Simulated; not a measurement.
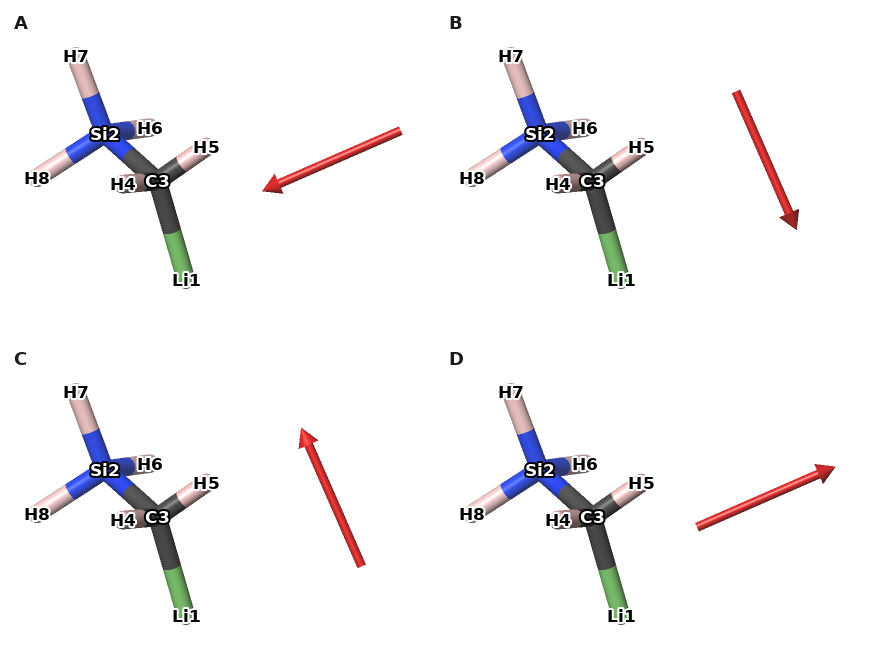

The same molecule four times, each with an arrow. The geometry was computed by an optimisation with PBE-D4/def2-SVP. No frequency run is at hand to confirm it as a minimum. Level of theory: RKS PBE-D4/def2-SVP.

### Which arrow points along the dipole moment, from the negative to the positive end?

B. The dipole moment is 6.56 D; it points from the side of H7 to the side of Li1 (the outermost atoms at the two ends).

The run behind this (8 atoms in its input) needed 6.5 s of wall time on 2 threads of Arm Neoverse V2. The host was shared, and the program was a development build.
